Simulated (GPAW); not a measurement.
# Local fields in the sheet polarisability of AlN (honeycomb monolayer)

Aim: the sheet polarisability of AlN (honeycomb monolayer), with and without local fields.

Method: LDA and many-body steps on it, plane waves, in GPAW 26.7.0.

### Step 1. The structure

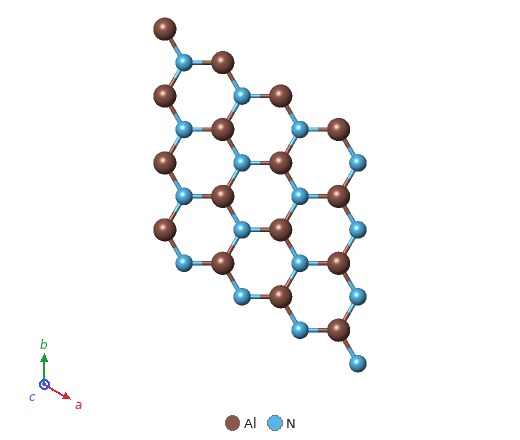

The cell as given, from above (aluminium brown, nitrogen blue). 4×4×1 cells are drawn.

The cell holds 2 atoms: 1 Al and 1 N. Its edges and angles: a = 3.092 Å, b = 3.092 Å, c = 11.400 Å, α = 90.0°, β = 90.0°, γ = 120.0°. Vacuum lies along c.

Coordinates:

```xyz
2
Lattice="3.0918 0.0000 0.0000 -1.5459 2.6776 0.0000 0.0000 0.0000 11.4000" Properties=species:S:1:pos:R:3
Al    0.0000    1.7851    5.7000
N     1.5459    0.8925    5.7000
```

The structure was relaxed with LDA. The runs that relaxed it are not among those shown.

### Step 2. Empty states on the mesh, 24×24×1 mesh, 125 bands

This step: GPAW 26.7.0; DFT, LDA, plane waves, PAW.

The sums over transitions need many empty states on a uniform mesh; this step solves for them.

The input, run.py:

```python
import json
import numpy as np
from gpaw.mpi import world
from gpaw import GPAW

calc = GPAW('gs.gpw').fixed_density(kpts={'size': (24, 24, 1), 'gamma': True},
    nbands=145,
    convergence={'bands': 125},
    txt='nscf.txt')
calc.write('full.gpw', mode='all')
res = {}
kpts = calc.get_ibz_k_points()
res['kpts'] = kpts
res['eigenvalues'] = [calc.get_eigenvalues(kpt=k) for k in range(len(kpts))]
res['n_electrons'] = calc.get_number_of_electrons()

if world.rank == 0:
    with open('result.json', 'w') as f:
        json.dump(res, f, default=lambda x: x.tolist())
```

Run with:

```sh
mpirun -n 4 gpaw python run.py
```

Numbers of over 12 decimals in the logs are rounded to 6 here.

Log:

```text
Diagonalizing LCAO Hamiltonian
Converting LCAO to pw mode
convergence criteria:
- Maximum integral of absolute [eigenst]ate change: 4e-08 eV^2 / valence electron
maximum number of iterations: 100

SCF iterations
|iter     |     time |      energy | eigst |  dens |
|iter:   1|  |             | +4.79 |       |
|iter:   2|  |             | +3.56 |       |
|iter:   3|  |             | +2.42 |       |
[...]
|iter:  15|  |             | -6.98 |       |
|iter:  16|  |             | -7.27 |       |
|iter:  17|  |             | -7.60c|       |
SCF steps: 17
  __  _  _
 | _ |_)|_||  |
 |__||  | ||/\| - 26.7.0

Input parameters:
  mode=PW(ecut=600.0),
  convergence={'bands': 125},
  gpts=array([18, 18, 70]),
  kpts=MonkhorstPack(size=(24, 24, 1), gamma=True),
  maxiter=100,
  nbands=145,
  occupations=Occupations(name='fermi-dirac', width=0.001, fixmagmom=False),
  parallel={},
  xc=XC(name='LDA')
# Writing to full.gpw (mode='all')
  [... matrices ...]

timing:  # [seconds]
  Total: 0.121  # ━━━━━━━━━━━━━━━━━━━━━━━━━━━━━━━━━━━━━━━━━━━━━━━━━━━━━━━━━━━
```

The job ended after 3.2 min (4 MPI ranks of Arm Neoverse V2, shared host; peak memory 1.2 GiB; 13 min of CPU time).

Numbers from this step:

- gap: 3.003 eV
- k of the valence top: 0.3333, 0.3333, 0
- k of the conduction bottom: 0, 0, 0
- least direct gap: 3.697 eV
- k points computed: 61
- lowest point of the top converged band, above the valence top: 65.7277 eV

On this mesh the gap is 3.003 eV.

### Step 3. RPA response

The response function is computed on a frequency grid, with local fields up to the given cutoff.

This step: linear response, RPA, on LDA, plane waves, PAW.

The input, run.py:

```python
import json
import numpy as np
from gpaw.mpi import world
from gpaw.response.df import DielectricFunction

df = DielectricFunction('full.gpw',
    ecut=50,
    nbands=125,
    eta=0.2,
    frequencies={'type': 'nonlinear', 'domega0': 0.05, 'omega2': 10.0},
    intraband=False,
    truncation='2D',
    txt='df.txt')
res = {'optical': {}, 'eels': []}
for d in 'x':
    y0, y = df.get_polarizability(direction=d, xc='RPA', filename=None)
    res['optical'][d] = [y0.real, y0.imag, y.real, y.imag]
res['w'] = df.get_frequencies()
for q_c in [[0.0416666667, 0, 0], [0.25, 0, 0], [0.5, 0, 0], [0.75, 0, 0], [1.25, 0, 0]]:
    res['eels'].append(df.get_eels_spectrum(q_c=q_c, xc='RPA', filename=None))

if world.rank == 0:
    with open('result.json', 'w') as f:
        json.dump(res, f, default=lambda x: x.tolist())
```

Run with:

```sh
mpirun -n 4 gpaw python run.py
```

Log:

```text
Using integrator: PointIntegrator
NonLinearFrequencyDescriptor(from 0.000 to 85.992 eV, 378 points)
Nonperiodic BCs:  [False False  True]
Using integrator: PointIntegrator
NonLinearFrequencyDescriptor(from 0.000 to 85.992 eV, 378 points)
Nonperiodic BCs:  [False False  True]

Calculating chi0 body with:
    Ground state adapter containing:
    Number of spins: 1
    Number of kpoints: 576
    Number of irreducible kpoints: 61
    Number of completely occupied states: 4
    Number of partially occupied states: 4
    Occupied states memory: 1.38427734375 M / cpu

    Linear response parametrization:
    q_c: [0.0, 0.0, 0.0]
    Number of frequency points: 378
    Planewave cutoff: 50.0
    Number of bands: 125
    Number of planewaves: 79
    Broadening (eta): 0.2
    comm.size: 4
    kncomm.size: 4
    blockcomm.size: 1

    Memory estimate of potentially large arrays:
        chi0_wGG: 35.996979 M / cpu
Integrating chi0 body.

Symmetries of q_c:
    Direct symmetries (Uq -> q): 12
    Indirect symmetries (TUq -> q): 12
In total 24 allowed symmetries.

  [... matrices ...]
61 groups of equivalent kpoints. 89.409722% reduction.

Integral kind: spectral function

Calculating chi0 optical extensions with:
    Ground state adapter containing:
    Number of spins: 1
    Number of kpoints: 576
    Number of irreducible kpoints: 61
    Number of completely occupied states: 4
    Number of partially occupied states: 4
    Occupied states memory: 1.38427734375 M / cpu

    Linear response parametrization:
    Number of frequency points: 378
    Planewave cutoff: 50.0
    Number of bands: 125
    Number of planewaves: 79
    Broadening (eta): 0.2
Integrating chi0 head and wings.

Symmetries of q_c:
    Direct symmetries (Uq -> q): 12
    Indirect symmetries (TUq -> q): 12
In total 24 allowed symmetries.

  [... matrices ...]
61 groups of equivalent kpoints. 89.409722% reduction.

Integral kind: spectral function wings

Calculating chi0 body with:
    Ground state adapter containing:
    Number of spins: 1
    Number of kpoints: 576
    Number of irreducible kpoints: 61
    Number of completely occupied states: 4
    Number of partially occupied states: 4
    Occupied states memory: 1.38427734375 M / cpu

    Linear response parametrization:
    q_c: [0.0416666667, 0.0, 0.0]
    Number of frequency points: 378
    Planewave cutoff: 50.0
    Number of bands: 125
    Number of planewaves: 73
    Broadening (eta): 0.2
    comm.size: 4
    kncomm.size: 4
    blockcomm.size: 1

    Memory estimate of potentially large arrays:
        chi0_wGG: 30.736725 M / cpu
Integrating chi0 body.

Symmetries of q_c:
    Direct symmetries (Uq -> q): 4
    Indirect symmetries (TUq -> q): 0
In total 4 allowed symmetries.

  [... matrices ...]
300 groups of equivalent kpoints. 47.916667% reduction.

Integral kind: spectral function

[... 4 further calls ...]
```

It took 89 s on 4 MPI ranks; peak memory 1.5 GiB.

This step gave:

| Item | Value |
| --- | --- |
| static polarisability of the sheet (Å) | 0.8441 |
| the same without local fields | 0.9257 |

The static value is 0.84.

The Im polarisability of the sheet has structure finer than the step of the table below, so its rows give means over 2.5 eV, whole bins alone (the curve runs from 0 to 39.8 eV). Peaks (eV: height): xx, no local fields 6.00: 2.72, 10.20: 1.51; xx, local fields 6.00: 2.21, 10.20: 1.25.

RPA, broadening 0.2 eV. Table of Im polarisability of the sheet by photon energy; means over each step:

| photon energy (eV) | xx, no local fields (Å) | xx, local fields (Å) |
| --- | --- | --- |
| 2.5 | 0.0660 | 0.0648 |
| 5.0 | 1.05 | 0.890 |
| 7.5 | 1.08 | 1.06 |
| 10.0 | 1.06 | 0.898 |
| 12.5 | 0.687 | 0.623 |
| 15.0 | 0.316 | 0.332 |
| 17.5 | 0.147 | 0.162 |
| 20.0 | 0.0844 | 0.0898 |
| 22.5 | 0.0609 | 0.0578 |
| 25.0 | 0.0519 | 0.0418 |
| 27.5 | 0.0637 | 0.0476 |
| 30.0 | 0.0700 | 0.0486 |
| 32.5 | 0.0402 | 0.0500 |
| 35.0 | 0.0331 | 0.0418 |
| 37.5 | 0.0280 | 0.0376 |

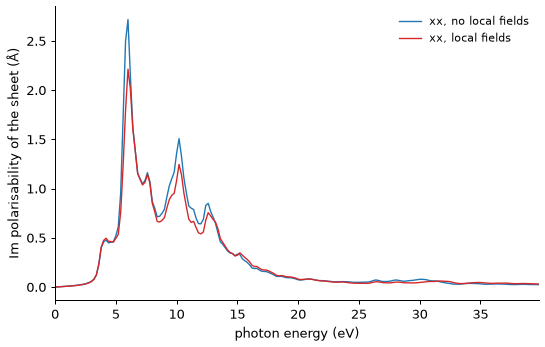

Im polarisability of the sheet against photon energy.

### Step 4. RPA response, fewer bands (24×24×1 mesh, 9 bands, screening to 50 eV, broadening 0.2 eV)

Edit run.py of step 3 so:

```diff
@@ -7,3 +7,3 @@
     ecut=50,
-    nbands=125,
+    nbands=9,
     eta=0.2,
@@ -18,3 +18,3 @@
 res['w'] = df.get_frequencies()
-for q_c in [[0.0416666667, 0, 0], [0.25, 0, 0], [0.5, 0, 0], [0.75, 0, 0], [1.25, 0, 0]]:
+for q_c in []:
     res['eels'].append(df.get_eels_spectrum(q_c=q_c, xc='RPA', filename=None))
```

Run with:

```sh
mpirun -n 4 gpaw python run.py
```

Log:

```text
Using integrator: PointIntegrator
NonLinearFrequencyDescriptor(from 0.000 to 24.663 eV, 245 points)
Nonperiodic BCs:  [False False  True]
Using integrator: PointIntegrator
NonLinearFrequencyDescriptor(from 0.000 to 24.663 eV, 245 points)
Nonperiodic BCs:  [False False  True]

Calculating chi0 body with:
    Ground state adapter containing:
    Number of spins: 1
    Number of kpoints: 576
    Number of irreducible kpoints: 61
    Number of completely occupied states: 4
    Number of partially occupied states: 4
    Occupied states memory: 1.38427734375 M / cpu

    Linear response parametrization:
    q_c: [0.0, 0.0, 0.0]
    Number of frequency points: 245
    Planewave cutoff: 50.0
    Number of bands: 9
    Number of planewaves: 79
    Broadening (eta): 0.2
    comm.size: 4
    kncomm.size: 4
    blockcomm.size: 1

    Memory estimate of potentially large arrays:
        chi0_wGG: 23.331375 M / cpu
Integrating chi0 body.

Symmetries of q_c:
    Direct symmetries (Uq -> q): 12
    Indirect symmetries (TUq -> q): 12
In total 24 allowed symmetries.

  [... matrices ...]
61 groups of equivalent kpoints. 89.409722% reduction.

Integral kind: spectral function

Calculating chi0 optical extensions with:
    Ground state adapter containing:
    Number of spins: 1
    Number of kpoints: 576
    Number of irreducible kpoints: 61
    Number of completely occupied states: 4
    Number of partially occupied states: 4
    Occupied states memory: 1.38427734375 M / cpu

    Linear response parametrization:
    Number of frequency points: 245
    Planewave cutoff: 50.0
    Number of bands: 9
    Number of planewaves: 79
    Broadening (eta): 0.2
Integrating chi0 head and wings.

Symmetries of q_c:
    Direct symmetries (Uq -> q): 12
    Indirect symmetries (TUq -> q): 12
In total 24 allowed symmetries.

  [... matrices ...]
61 groups of equivalent kpoints. 89.409722% reduction.

Integral kind: spectral function wings
```

The job ended after 3.3 s (4 MPI ranks; peak memory 0.87 GiB; 13 s of CPU time).

Numbers from this step:

| Quantity | Value |
| --- | --- |
| static polarisability of the sheet (Å) | 0.7537 |
| the same without local fields | 0.7901 |

### Step 5. RPA response, scissors (24×24×1 mesh, 125 bands, screening to 50 eV, broadening 0.2 eV)

Edit run.py of step 4 so:

```diff
@@ -7,3 +7,3 @@
     ecut=50,
-    nbands=9,
+    nbands=125,
     eta=0.2,
@@ -12,2 +12,3 @@
     truncation='2D',
+    eshift=1.5,
     txt='df.txt')
```

Run with:

```sh
mpirun -n 4 gpaw python run.py
```

Log:

```text
Using integrator: PointIntegrator
NonLinearFrequencyDescriptor(from 0.000 to 85.992 eV, 378 points)
Nonperiodic BCs:  [False False  True]
Using integrator: PointIntegrator
NonLinearFrequencyDescriptor(from 0.000 to 85.992 eV, 378 points)
Nonperiodic BCs:  [False False  True]

Calculating chi0 body with:
    Ground state adapter containing:
    Number of spins: 1
    Number of kpoints: 576
    Number of irreducible kpoints: 61
    Number of completely occupied states: 4
    Number of partially occupied states: 4
    Occupied states memory: 1.38427734375 M / cpu

    Linear response parametrization:
    q_c: [0.0, 0.0, 0.0]
    Number of frequency points: 378
    Planewave cutoff: 50.0
    Number of bands: 125
    Number of planewaves: 79
    Broadening (eta): 0.2
    comm.size: 4
    kncomm.size: 4
    blockcomm.size: 1

    Memory estimate of potentially large arrays:
        chi0_wGG: 35.996979 M / cpu
Integrating chi0 body.

Symmetries of q_c:
    Direct symmetries (Uq -> q): 12
    Indirect symmetries (TUq -> q): 12
In total 24 allowed symmetries.

  [... matrices ...]
61 groups of equivalent kpoints. 89.409722% reduction.

Integral kind: spectral function

Calculating chi0 optical extensions with:
    Ground state adapter containing:
    Number of spins: 1
    Number of kpoints: 576
    Number of irreducible kpoints: 61
    Number of completely occupied states: 4
    Number of partially occupied states: 4
    Occupied states memory: 1.38427734375 M / cpu

    Linear response parametrization:
    Number of frequency points: 378
    Planewave cutoff: 50.0
    Number of bands: 125
    Number of planewaves: 79
    Broadening (eta): 0.2
Integrating chi0 head and wings.

Symmetries of q_c:
    Direct symmetries (Uq -> q): 12
    Indirect symmetries (TUq -> q): 12
In total 24 allowed symmetries.

  [... matrices ...]
61 groups of equivalent kpoints. 89.409722% reduction.

Integral kind: spectral function wings
```

Wall time 10 s (4 MPI ranks); peak memory 1.4 GiB.

This step gave:

```yaml
static_polarisability_of_the_sheet_a: 0.7055
the_same_without_local_fields: 0.7701
```

The static value is 0.71.

The Im polarisability of the sheet has structure finer than the step of the table below, so its rows give means over 2 eV, whole bins alone (the curve runs from 0 to 39.8 eV). Peaks (eV: height): xx, no local fields 7.4: 2.69, 11.6: 1.47; xx, local fields 7.6: 2.19, 11.8: 1.22.

RPA, broadening 0.2 eV. Im polarisability of the sheet against photon energy; means over each step:

| photon energy (eV) | xx, no local fields (Å) | xx, local fields (Å) |
| --- | --- | --- |
| 2 | 0.0100 | 0.00922 |
| 4 | 0.0499 | 0.0479 |
| 6 | 0.512 | 0.485 |
| 8 | 1.64 | 1.46 |
| 10 | 0.884 | 0.825 |
| 12 | 1.09 | 0.917 |
| 14 | 0.704 | 0.639 |
| 16 | 0.364 | 0.380 |
| 18 | 0.197 | 0.222 |
| 20 | 0.113 | 0.124 |
| 22 | 0.0785 | 0.0824 |
| 24 | 0.0601 | 0.0575 |
| 26 | 0.0510 | 0.0433 |
| 28 | 0.0597 | 0.0463 |
| 30 | 0.0654 | 0.0461 |
| 32 | 0.0708 | 0.0528 |
| 34 | 0.0384 | 0.0515 |
| 36 | 0.0343 | 0.0431 |
| 38 | 0.0298 | 0.0400 |

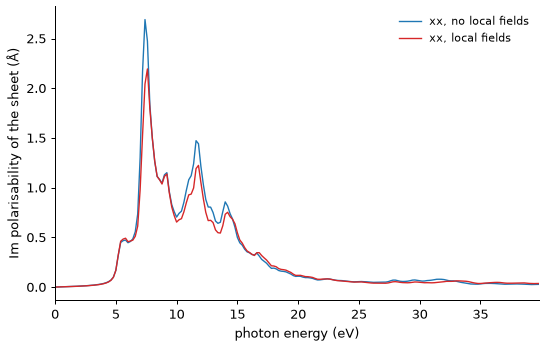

Im polarisability of the sheet against photon energy.

### Step 6. RPA response, more bands than the file holds (24×24×1 mesh, 375 bands, screening to 30 eV, broadening 0.2 eV)

Edit run.py of step 5 so:

```diff
@@ -6,4 +6,4 @@
 df = DielectricFunction('full.gpw',
-    ecut=50,
-    nbands=125,
+    ecut=30,
+    nbands=375,
     eta=0.2,
@@ -12,3 +12,2 @@
     truncation='2D',
-    eshift=1.5,
     txt='df.txt')
```

Run with:

```sh
mpirun -n 4 gpaw python run.py
```

Log:

```text

--- the script ended with ---
AssertionError: (375, 145)
```

The job ended after 12 s (4 MPI ranks; peak memory 0.64 GiB).

The run stopped with an error after 12 s.

The fault put into this input: more bands than the file holds.

### Step 7. The runs together

Times are wall times on 4 MPI ranks of Arm Neoverse V2, shared host, good to a factor of about two.

The polarisability of a sheet is α = (ε − 1) L / 4π, with L the height of the cell, and does not depend on L.

| run | static polarisability (Å) | without local fields | time |
| --- | --- | --- | --- |
| RPA response | 0.84 | 0.93 | 89 s |
| RPA response, fewer bands (24×24×1 mesh, 9 bands, screening to 50 eV, broadening 0.2 eV) | 0.75 | 0.79 | 3.3 s |
| RPA response, scissors (24×24×1 mesh, 125 bands, screening to 50 eV, broadening 0.2 eV) | 0.71 | 0.77 | 10 s |

### Step 8. Outcome

| Property | Result |
| --- | --- |
| RPA response | static polarisability (Å) 0.84 |
| RPA response, fewer bands (24×24×1 mesh, 9 bands, screening to 50 eV, broadening 0.2 eV) | static polarisability (Å) 0.75 |
| RPA response, scissors (24×24×1 mesh, 125 bands, screening to 50 eV, broadening 0.2 eV) | static polarisability (Å) 0.71 |

What this shows: In the optical limit the electronic static polarisability (Å) is 0.84, against 0.93 without local fields. RPA response, fewer bands (24×24×1 mesh, 9 bands, screening to 50 eV, broadening 0.2 eV): static polarisability (Å) = 0.75. RPA response, scissors (24×24×1 mesh, 125 bands, screening to 50 eV, broadening 0.2 eV): static polarisability (Å) = 0.71. ε(0) converges slowly with a Γ-centred mesh, and this one is not shown settled. Unless a shift is named, the levels are those of the density functional, and only a kernel with a long-range part can bind an exciton.

[Paths, hosts, dates, memory and timing lines, banners, echoed tables and standing remarks are left out of the program output.]

[Logs are printed without paths, hosts, clocks, repeated set-up lines and the standing remarks that a program may print on its own settings, such as how far it seeks lower states.]

[Runs of the session that timed out or met a known fault of the program may be left out.]

[Hosts, paths, dates, database ids (printed as entryN), source tags and the programs' standing remarks are cut or masked in the printed files.]
